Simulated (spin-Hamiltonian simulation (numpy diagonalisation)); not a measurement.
# Energy levels of a boron centre in a magnetic field

Levels of a spin Hamiltonian for a spin-1/2 centre with a boron nucleus with the field along z. Spin S = 1/2; g = 2.0150; A⊥(¹¹B) = 255 MHz and A∥(¹¹B) = 262 MHz.

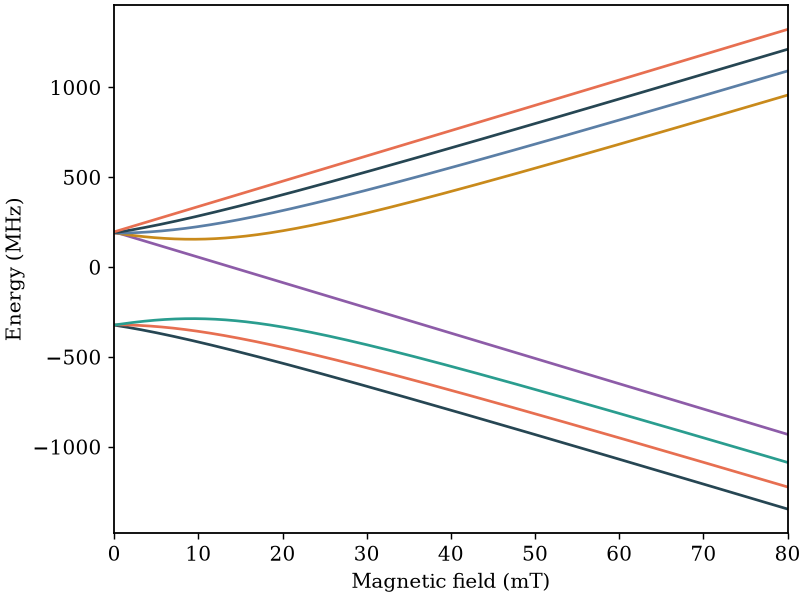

The diagram has 8 levels: 2S + 1 = 2 for the electron spin times 2I + 1 = 4 for the ¹¹B nucleus. At zero field they fall into five groups between 0 and 519 MHz above the lowest. The splitting comes from the hyperfine coupling alone. Towards strong fields the slopes approach ±g μ_B/2h = ±14.1 GHz/T.

Unless a measurement is named, the values are calculated.
